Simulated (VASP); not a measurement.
# Mg2C: band edges, masses and strain, part 3 of 6

Wanted: where the band edges of Mg2C lie, how heavy the carriers are and how strain moves the gap. The cell is generated by rule, not measured, and may not be a known phase.

VASP 6.6.1, plane waves and PAW; the level of theory is named at each step.

So far, least gap on mesh and path (eV): step 3 (bands on a dense mesh) 0.732.

### Step 5. Dielectric tensor, Born charges and zone-centre modes (continued)

Level of this step: PBE; plane waves and PAW (C, Mg); invented cell (VASP).

From OUTCAR (step 5):

```text
   k-points           NKPTS =    104   k-points in BZ     NKDIM =    104   number of bands    NBANDS=     10

   NELECT =       8.0000    total number of electrons

  Total        4.1239832      4.1239832      4.1239832      0.0000000      0.0000000      0.0000000
  in kB      189.3338240    189.3338240    189.3338240      0.0000000      0.0000000      0.0000000
  external PRESSURE =     189.3338240 kB  Pullay stress =       0.0000000 kB

 POSITION                                       TOTAL-FORCE (eV/Angst)
 -----------------------------------------------------------------------------------
      0.00000      0.00000      0.00000         0.000000     -0.000000     -0.000000
      1.29686      1.29686      1.29686         0.000000      0.000000      0.000000
      3.89058      3.89058      3.89058        -0.000000     -0.000000     -0.000000
 -----------------------------------------------------------------------------------
    total drift:                               -0.000000     -0.000000      0.000000

 MACROSCOPIC STATIC DIELECTRIC TENSOR (including local field effects in DFT)
 ------------------------------------------------------
           7.827258    -0.000000     0.000000
          -0.000000     7.827258     0.000000
          -0.000000    -0.000000     7.827258
 ------------------------------------------------------

 PIEZOELECTRIC TENSOR (including local field effects)  for field in x, y, z        (C/m^2)
          XX          YY          ZZ          XY          YZ          ZX
  --------------------------------------------------------------------------------
  x     0.00000     0.00000     0.00000     0.00000     0.00000     0.00000
  y     0.00000     0.00000     0.00000     0.00000     0.00000     0.00000
  z     0.00000     0.00000     0.00000     0.00000     0.00000     0.00000

 BORN EFFECTIVE CHARGES (including local field effects) (in |e|, cummulative output)
 ---------------------------------------------------------------------------------
 ion    1
    1    -3.10492     0.00000    -0.00000
    2     0.00000    -3.10492    -0.00000
    3    -0.00000     0.00000    -3.10492
 ion    2
    1     1.55246    -0.00000     0.00000
    2     0.00000     1.55246     0.00000
    3     0.00000     0.00000     1.55246
 ion    3
    1     1.55246    -0.00000    -0.00000
    2     0.00000     1.55246     0.00000
    3     0.00000     0.00000     1.55246

 Eigenvectors and eigenvalues of the dynamical matrix
 ----------------------------------------------------

   1 f  =   15.595160 THz    97.987282 2PiTHz  520.198554 cm-1    64.496372 meV
             X         Y         Z           dx          dy          dz
      0.000000  0.000000  0.000000     0.445998    0.776518   -0.000512
      1.296860  1.296860  1.296860    -0.156750   -0.272915    0.000180
      3.890580  3.890580  3.890580    -0.156750   -0.272915    0.000180

   2 f  =   15.595160 THz    97.987282 2PiTHz  520.198554 cm-1    64.496372 meV
             X         Y         Z           dx          dy          dz
      0.000000  0.000000  0.000000     0.776518   -0.445998   -0.000042
      1.296860  1.296860  1.296860    -0.272915    0.156750    0.000015
      3.890580  3.890580  3.890580    -0.272915    0.156750    0.000015

   3 f  =   15.595160 THz    97.987282 2PiTHz  520.198554 cm-1    64.496372 meV
             X         Y         Z           dx          dy          dz
      0.000000  0.000000  0.000000     0.000292    0.000423    0.895485
      1.296860  1.296860  1.296860    -0.000103   -0.000149   -0.314727
      3.890580  3.890580  3.890580    -0.000103   -0.000149   -0.314727

   4 f  =   13.104375 THz    82.337217 2PiTHz  437.114900 cm-1    54.195316 meV
             X         Y         Z           dx          dy          dz
      0.000000  0.000000  0.000000    -0.000000   -0.000000   -0.000000
      1.296860  1.296860  1.296860    -0.480950    0.518350   -0.000005
      3.890580  3.890580  3.890580     0.480950   -0.518350    0.000005

   5 f  =   13.104375 THz    82.337217 2PiTHz  437.114900 cm-1    54.195316 meV
             X         Y         Z           dx          dy          dz
      0.000000  0.000000  0.000000     0.000000   -0.000000   -0.000000
      1.296860  1.296860  1.296860     0.000003   -0.000004   -0.707107
      3.890580  3.890580  3.890580    -0.000003    0.000004    0.707107

   6 f  =   13.104375 THz    82.337217 2PiTHz  437.114900 cm-1    54.195316 meV
             X         Y         Z           dx          dy          dz
      0.000000  0.000000  0.000000     0.000000    0.000000    0.000000
      1.296860  1.296860  1.296860     0.518350    0.480950   -0.000001
      3.890580  3.890580  3.890580    -0.518350   -0.480950    0.000001

   7 f/i=    0.000522 THz     0.003277 2PiTHz    0.017398 cm-1     0.002157 meV
             X         Y         Z           dx          dy          dz
      0.000000  0.000000  0.000000    -0.395932   -0.126327   -0.159328
      1.296860  1.296860  1.296860    -0.563268   -0.179718   -0.226666
      3.890580  3.890580  3.890580    -0.563268   -0.179718   -0.226666

   8 f/i=    0.000522 THz     0.003277 2PiTHz    0.017398 cm-1     0.002157 meV
             X         Y         Z           dx          dy          dz
      0.000000  0.000000  0.000000     0.162027    0.014696   -0.414291
      1.296860  1.296860  1.296860     0.230506    0.020908   -0.589387
      3.890580  3.890580  3.890580     0.230506    0.020908   -0.589387

   9 f/i=    0.000522 THz     0.003277 2PiTHz    0.017398 cm-1     0.002157 meV
             X         Y         Z           dx          dy          dz
      0.000000  0.000000  0.000000     0.122846   -0.426534    0.032914
      1.296860  1.296860  1.296860     0.174766   -0.606804    0.046824
      3.890580  3.890580  3.890580     0.174766   -0.606804    0.046824

 MACROSCOPIC STATIC DIELECTRIC TENSOR IONIC CONTRIBUTION
 ------------------------------------------------------
           5.215771     0.000000    -0.000000
           0.000000     5.215771    -0.000000
          -0.000000    -0.000000     5.215771
 ------------------------------------------------------

 ELASTIC MODULI CONTR FROM IONIC RELAXATION (kBar)
 Direction    XX          YY          ZZ          XY          YZ          ZX
 --------------------------------------------------------------------------------
 XX          -0.0000     -0.0000     -0.0000     -0.0000     -0.0000     -0.0000
 YY          -0.0000     -0.0000     -0.0000     -0.0000      0.0000      0.0000
 ZZ          -0.0000     -0.0000     -0.0000      0.0000      0.0000     -0.0000
 XY          -0.0000     -0.0000      0.0000    -13.4697     -0.0000      0.0000
 YZ          -0.0000      0.0000      0.0000     -0.0000    -13.4697     -0.0000
 ZX          -0.0000      0.0000     -0.0000      0.0000     -0.0000    -13.4697
 --------------------------------------------------------------------------------

 PIEZOELECTRIC TENSOR IONIC CONTR  for field in x, y, z        (C/m^2)
          XX          YY          ZZ          XY          YZ          ZX
  --------------------------------------------------------------------------------
  x     0.00000     0.00000     0.00000     0.00000    -0.00000    -0.00000
  y     0.00000    -0.00000     0.00000    -0.00000     0.00000     0.00000
  z     0.00000     0.00000     0.00000    -0.00000    -0.00000     0.00000

[... 7 parts as in an earlier step ...]

[... 3 further parts left out ...]
```

Energies printed during the response cycles are not total energies of the cell.

Numbers from this step:

```
irreducible k-points      : 104
pressure of the cell      : 18.93 GPa
largest force of the cell : 0 eV/Å
gap on the k-mesh         : 0.7323 eV
```

Electronic dielectric tensor with local fields:

```
7.83 0.00 0.00
0.00 7.83 0.00
0.00 0.00 7.83
```

Ionic part of the static dielectric tensor:

```
5.22 0.00 0.00
0.00 5.22 0.00
0.00 0.00 5.22
```

Born effective charge (e), principal values of the symmetric part by kind of site:

```
atom  atoms with these values    low  middle   high   mean
  C1                        1  -3.10   -3.10  -3.10  -3.10
 Mg2                        2   1.55    1.55   1.55   1.55
```

In full for C1:

```
-3.10  0.00  0.00
 0.00 -3.10  0.00
 0.00  0.00 -3.10
```

Lines of the infrared spectrum (strongest = 100):

```
position (cm⁻¹)  lines merged  squared mode dipole, relative
            437             3                            0.0
            520             3                            100
```

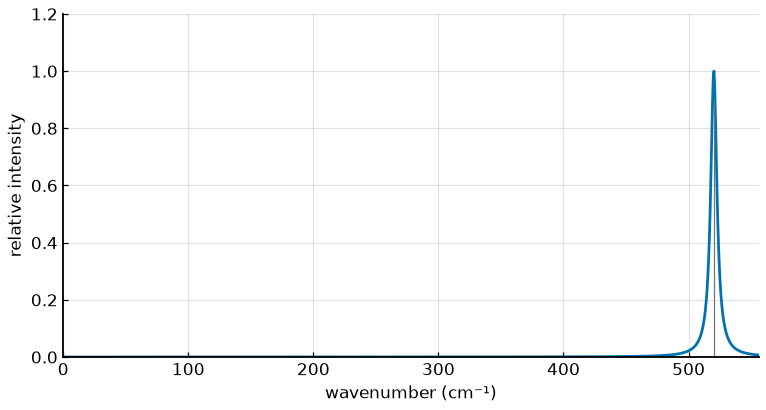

The infrared spectrum, broadened with Lorentzians of width 6 cm⁻¹; bars mark the lines.

Transverse limit, no LO-TO splitting. Modes at Γ, with each element's share of the kinetic energy:

```
mode  frequency (cm⁻¹)  symmetry      IR  C %  Mg %
   1               0.0  acoustic  1.1e-9   20    80
   2               0.0  acoustic  1.1e-9   20    80
   3               0.0  acoustic  1.1e-9   20    80
   4             437.1       T2g       0    0   100
   5             437.1       T2g       0    0   100
   6             437.1       T2g       0    0   100
   7             520.2       T1u     1.0   80    20
   8             520.2       T1u     1.0   80    20
   9             520.2       T1u     1.0   80    20
```

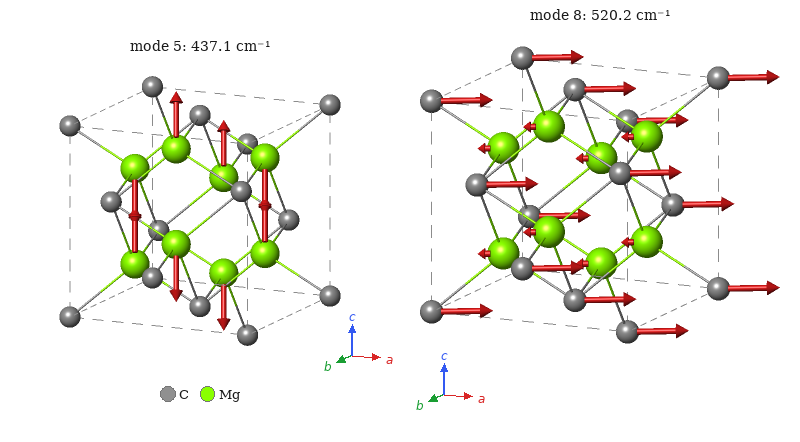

Displacement patterns of modes 5 and 8 at Γ; arrows are exaggerated. Some periodic images of atoms are drawn too.

### Step 6. Bands on the mesh of the strain series

The unstrained gap is taken on the mesh of the strained cells, so that mesh errors cancel.

Input file INCAR:

```
SYSTEM = Mg2C
PREC = Accurate
ENCUT = 520
EDIFF = 1E-06
NELM = 100
ISMEAR = 0
SIGMA = 0.02
LREAL = .FALSE.
ALGO = Normal
GGA = PE
NBANDS = 17
LORBIT = 11
LWAVE = .FALSE.
LCHARG = .FALSE.
KPAR = 4
ISIF = 2
```

Input file POSCAR:

```
Mg2C
1.0
    0.0000000000      2.5937200000      2.5937200000
    2.5937200000      0.0000000000      2.5937200000
    2.5937200000      2.5937200000      0.0000000000
C Mg
1 2
Direct
    0.0000000000      0.0000000000      0.0000000000
    0.2500000000      0.2500000000      0.2500000000
    0.7500000000      0.7500000000      0.7500000000
```

Input file KPOINTS:

```
Automatic mesh
0
Gamma
10 10 10
0 0 0
```

Input file KPOINTS_OPT:

```
Line mode
16
Line-mode
Reciprocal
  0.00000000   0.00000000   0.00000000 GAMMA
  0.50000000   0.00000000   0.50000000 X

  0.50000000   0.00000000   0.50000000 X
  0.50000000   0.25000000   0.75000000 W

  0.50000000   0.25000000   0.75000000 W
  0.37500000   0.37500000   0.75000000 K

  0.37500000   0.37500000   0.75000000 K
  0.00000000   0.00000000   0.00000000 GAMMA

  0.00000000   0.00000000   0.00000000 GAMMA
  0.50000000   0.50000000   0.50000000 L

  0.50000000   0.50000000   0.50000000 L
  0.62500000   0.25000000   0.62500000 U

  0.62500000   0.25000000   0.62500000 U
  0.50000000   0.25000000   0.75000000 W

  0.50000000   0.25000000   0.75000000 W
  0.50000000   0.50000000   0.50000000 L

  0.50000000   0.50000000   0.50000000 L
  0.37500000   0.37500000   0.75000000 K

  0.62500000   0.25000000   0.62500000 U
  0.50000000   0.00000000   0.50000000 X
```

The projector-augmented-wave data sets are C and Mg (PBE family, release 64).

The run is started by

```
$ mpirun -np 4 vasp_std
```

The program printed:

```text
[... set-up lines as in an earlier step ...]
 entering main loop
       N       E                     dE             d eps       ncg     rms          rms(c)
DAV:   1     0.825768904241E+01    0.82577E+01   -0.31133E+03  1598   0.393E+02
DAV:   2    -0.129133251255E+02   -0.21171E+02   -0.19882E+02  2041   0.767E+01
DAV:   3    -0.138044324880E+02   -0.89111E+00   -0.88857E+00  2066   0.123E+01
DAV:   4    -0.138077050004E+02   -0.32725E-02   -0.32723E-02  2002   0.925E-01
DAV:   5    -0.138077213839E+02   -0.16383E-04   -0.16383E-04  2078   0.641E-02    0.747E+00
DAV:   6    -0.112111067342E+02    0.25966E+01   -0.11088E+01  1954   0.934E+00    0.198E+00
DAV:   7    -0.112117108900E+02   -0.60416E-03   -0.34128E-01  1871   0.250E+00    0.156E+00
DAV:   8    -0.111985537487E+02    0.13157E-01   -0.71145E-02  1732   0.134E+00    0.105E+00
DAV:   9    -0.111891688901E+02    0.93849E-02   -0.14194E-02  1821   0.472E-01    0.400E-01
DAV:  10    -0.111884173979E+02    0.75149E-03   -0.21748E-03  1996   0.189E-01    0.381E-02
DAV:  11    -0.111884134360E+02    0.39619E-05   -0.33851E-05  1969   0.265E-02    0.103E-02
DAV:  12    -0.111884119000E+02    0.15360E-05   -0.39293E-06  2149   0.784E-03    0.314E-03
DAV:  13    -0.111884116363E+02    0.26369E-06   -0.96206E-08   933   0.138E-03
   1 F= -.11188412E+02 E0= -.11188412E+02  d E =-.298816E-39
 Start KPOINTS_OPT (optional k-point list driver)
k-point batch [1-47\160]
       N       E                     dE             ncg
DAV:   1     0.102740966457E+04   -0.11583E+05     1598
DAV:   2     0.217122543284E+03   -0.81029E+03     2138
DAV:   3     0.186682576269E+03   -0.30440E+02     2026
DAV:   4     0.186565296361E+03   -0.11728E+00     2023
DAV:   5     0.186564570362E+03   -0.72600E-03     2116
DAV:   6     0.186564563189E+03   -0.71731E-05     1973
DAV:   7     0.186564563106E+03   -0.83442E-07     1824
[...]
k-point batch [142-160\160]
       N       E                     dE             ncg
DAV:   1     0.872908368388E+04   -0.56738E+04      646
DAV:   2     0.839780238029E+04   -0.33128E+03      844
DAV:   3     0.838777128753E+04   -0.10031E+02      851
DAV:   4     0.838773264348E+04   -0.38644E-01      811
DAV:   5     0.838773236137E+04   -0.28211E-03      843
DAV:   6     0.838773235829E+04   -0.30824E-05      795
DAV:   7     0.838773235825E+04   -0.34601E-07      698
```

Elapsed: 23 s, on 4 MPI ranks of AMD EPYC 7R43, shared host; peak memory 0.59 GiB.

OUTCAR, selected parts (step 6):

```text
   k-points           NKPTS =     47   k-points in BZ     NKDIM =     47   number of bands    NBANDS=     17

   NELECT =       8.0000    total number of electrons

 E-fermi :   4.7345

 k-point     1 :       0.0000    0.0000    0.0000
  band No.  band energies     occupation
      1      -6.6778      2.00000
      2       4.5501      2.00000
      3       4.5501      2.00000
      4       4.5501      2.00000
      5       6.9351      0.00000
      6      12.0485      0.00000
      7      12.0485      0.00000
      8      12.0485      0.00000
      9      14.8132      0.00000
    ...

  Total        4.1236099      4.1236099      4.1236099      0.0000000      0.0000000      0.0000000
  in kB      189.3166828    189.3166828    189.3166828      0.0000000      0.0000000      0.0000000
  external PRESSURE =     189.3166828 kB  Pullay stress =       0.0000000 kB

 POSITION                                       TOTAL-FORCE (eV/Angst)
 -----------------------------------------------------------------------------------
      0.00000      0.00000      0.00000         0.000000      0.000000     -0.000000
      1.29686      1.29686      1.29686        -0.000000     -0.000000     -0.000000
      3.89058      3.89058      3.89058         0.000000      0.000000      0.000000
 -----------------------------------------------------------------------------------
    total drift:                               -0.000000     -0.000000      0.000000

  FREE ENERGIE OF THE ION-ELECTRON SYSTEM (eV)
  ---------------------------------------------------
  free  energy   TOTEN  =       -11.1884116363 eV

  energy  without entropy=      -11.1884116363  energy(sigma->0) =      -11.18841164

[... 11 parts as in an earlier step ...]

[... 5 further parts left out ...]
```

This step gave:

```
SCF cycles                 : 13
bands                      : 17
irreducible k-points       : 47
Fermi energy               : 4.734 eV
least gap on mesh and path : 0.7321 eV
valence top at k           : 0.075, 0.075, 0.15
```

Electronic bands along the path, in eV, zero at the valence-band top; v1 is the highest filled band, c1 the lowest empty one:

```
    point      v4     v3     v2     v1    c1    c2     c3     c4
        Γ  -11.24  -0.01  -0.01  -0.01  2.38  7.49   7.49   7.49
        X   -8.85  -4.25  -1.58  -1.58  0.73  4.92  10.37  10.46
        W   -8.80  -3.19  -3.19  -2.62  3.38  7.07   7.98   7.98
        K   -8.87  -3.70  -3.34  -1.24  2.31  6.57   8.94   9.45
        Γ  -11.24  -0.01  -0.01  -0.01  2.38  7.49   7.49   7.49
        L   -9.43  -5.08  -0.41  -0.41  4.49  6.14   6.14   6.43
        U   -8.87  -3.70  -3.34  -1.24  2.31  6.57   8.94   9.45
        W   -8.80  -3.19  -3.19  -2.62  3.38  7.07   7.98   7.98
        L   -9.43  -5.08  -0.41  -0.41  4.49  6.14   6.14   6.43
        K   -8.87  -3.70  -3.34  -1.24  2.31  6.57   8.94   9.45
jump to U   -8.87  -3.70  -3.34  -1.24  2.31  6.57   8.94   9.45
        X   -8.85  -4.25  -1.58  -1.58  0.73  4.92  10.37  10.46
```

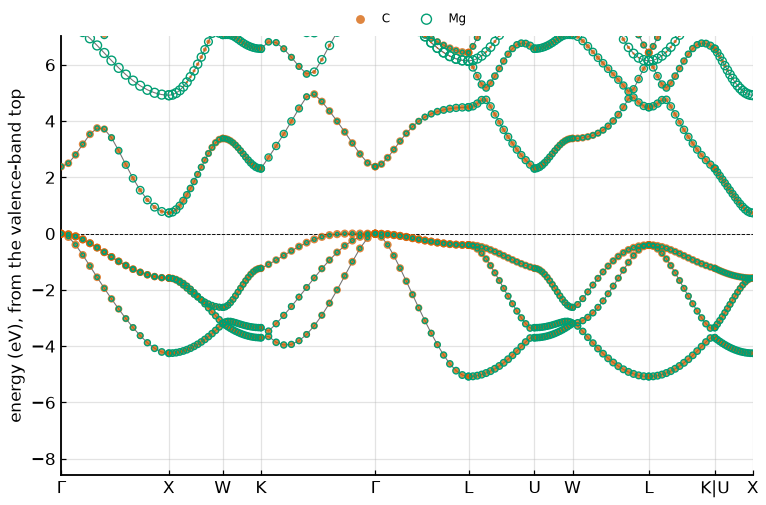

Electronic bands along the path; dots are coloured as in the legend, and their area grows with the weight.

The path shows an indirect gap of 0.73 eV (valence top between K and Γ, conduction bottom at X). The least direct gap is 2.31 eV.

### Step 7. Strained cell, atoms relaxed, strain hydrostatic -0.5 %

Strain can move atoms inside the cell where symmetry leaves them free, so a relaxation comes before the gap is read.

Changes to INCAR since step 6:

```diff
@@ -10,3 +10,3 @@
 GGA = PE
-NBANDS = 17
+NBANDS = 10
 LORBIT = 11
@@ -15,2 +15,5 @@
 KPAR = 4
+IBRION = 2
+NSW = 30
 ISIF = 2
+EDIFFG = -0.003
```

Input file POSCAR:

```
Mg2C
1.0
    0.0000000000      2.5807514000      2.5807514000
    2.5807514000      0.0000000000      2.5807514000
    2.5807514000      2.5807514000      0.0000000000
C Mg
1 2
Direct
    0.0000000000      0.0000000000      0.0000000000
    0.2500000000      0.2500000000      0.2500000000
    0.7500000000      0.7500000000      0.7500000000
```

KPOINTS is that of step 6.

The run is started by

```
$ mpirun -np 4 vasp_std
```

The program printed:

```text
[... set-up lines as in an earlier step ...]
 entering main loop
       N       E                     dE             d eps       ncg     rms          rms(c)
DAV:   1     0.103218412602E+02    0.10322E+02   -0.34575E+03   940   0.675E+02
DAV:   2    -0.123839349475E+02   -0.22706E+02   -0.21107E+02  1238   0.913E+01
DAV:   3    -0.137694977839E+02   -0.13856E+01   -0.13827E+01  1092   0.223E+01
DAV:   4    -0.137781800514E+02   -0.86823E-02   -0.86811E-02  1034   0.221E+00
DAV:   5    -0.137782243719E+02   -0.44321E-04   -0.44320E-04  1064   0.158E-01    0.753E+00
DAV:   6    -0.111655215124E+02    0.26127E+01   -0.14360E+01  1032   0.159E+01    0.217E+00
DAV:   7    -0.111442181432E+02    0.21303E-01   -0.16347E-01   988   0.287E+00    0.147E+00
DAV:   8    -0.111237127509E+02    0.20505E-01   -0.25845E-02   966   0.153E+00    0.455E-01
DAV:   9    -0.111229347124E+02    0.77804E-03   -0.80561E-04  1054   0.176E-01    0.300E-01
DAV:  10    -0.111227277366E+02    0.20698E-03   -0.12964E-03   998   0.197E-01    0.625E-02
DAV:  11    -0.111227125568E+02    0.15180E-04   -0.48470E-05   982   0.409E-02    0.148E-02
DAV:  12    -0.111227125634E+02   -0.66603E-08   -0.28277E-06   942   0.117E-02
   1 F= -.11122713E+02 E0= -.11122713E+02  d E =-.111227E+02
 curvature:   0.00 expect dE= 0.000E+00 dE for cont linesearch  0.000E+00
 trial: gam= 0.00000 g(F)=  0.681E-47 g(S)=  0.000E+00 ort = 0.000E+00 (trialstep = 0.100E+01)
 search vector abs. value=  0.100E-09
 reached required accuracy - stopping structural energy minimisation
```

Wall time 6 s (4 MPI ranks); peak memory 0.48 GiB.

Parts of OUTCAR (step 7):

```text
   ENCUT  =  520.0 eV  38.22 Ry    6.18 a.u.   6.79  6.79  6.79*2*pi/ulx,y,z

   NELECT =       8.0000    total number of electrons

 E-fermi :   4.7461

 k-point     1 :       0.0000    0.0000    0.0000
  band No.  band energies     occupation
      1      -6.6443      2.00000
      2       4.6454      2.00000
      3       4.6454      2.00000
      4       4.6454      2.00000
      5       7.1362      0.00000
      6      12.2518      0.00000
      7      12.2518      0.00000
      8      12.2518      0.00000
      9      14.9768      0.00000
    ...

  Total        4.6008104      4.6008104      4.6008104      0.0000000     -0.0000000      0.0000000
  in kB      214.4254878    214.4254878    214.4254878      0.0000000     -0.0000000      0.0000000
  external PRESSURE =     214.4254878 kB  Pullay stress =       0.0000000 kB

 POSITION                                       TOTAL-FORCE (eV/Angst)
 -----------------------------------------------------------------------------------
      0.00000      0.00000      0.00000         0.000000     -0.000000      0.000000
      1.29038      1.29038      1.29038         0.000000      0.000000      0.000000
      3.87113      3.87113      3.87113        -0.000000     -0.000000     -0.000000
 -----------------------------------------------------------------------------------
    total drift:                               -0.000000     -0.000000      0.000000

  FREE ENERGIE OF THE ION-ELECTRON SYSTEM (eV)
  ---------------------------------------------------
  free  energy   TOTEN  =       -11.1227125634 eV

  energy  without entropy=      -11.1227125634  energy(sigma->0) =      -11.12271256

[... 5 parts as in an earlier step ...]

[... 12 further parts left out ...]
```

CONTCAR:

```
Mg2C
   1.00000000000000
     0.0000000000000000    2.5807514000000000    2.5807514000000000
     2.5807514000000000    0.0000000000000000    2.5807514000000000
     2.5807514000000000    2.5807514000000000    0.0000000000000000
  C               Mg
     1     2
Direct
     0.0000000000000000    0.0000000000000000    0.0000000000000000
     0.2500000000000000    0.2500000000000000    0.2500000000000000
     0.7500000000000000    0.7500000000000000    0.7500000000000000
```

The forces vanish from the start, and no atom moves.

Numbers from this step:

```
SCF cycles                     : 12
bands                          : 10
free energy (TOTEN)            : -11.12 eV
Fermi energy                   : 4.746 eV
pressure                       : 21.44 GPa
valence top at k               : -0.1, 0.1, 0
gap on the k-mesh              : 0.7332 eV
least direct gap on the k-mesh : 2.315 eV
```

(Continued in part 4 of 6.)

[Lines on the potential files, build, host, timing and source positions are cut from VASP's logs without a mark.]

[Logs are printed without paths, hosts, clocks, repeated set-up lines and the standing remarks that a program may print on its own settings, such as how far it seeks lower states.]

[Hosts, paths, dates, database ids (printed as entryN), source tags and the programs' standing remarks are cut or masked in the printed files.]

[In band tables of VASP the shares of atoms and orbitals are scaled to a sum of 1 inside the atoms' spheres.]
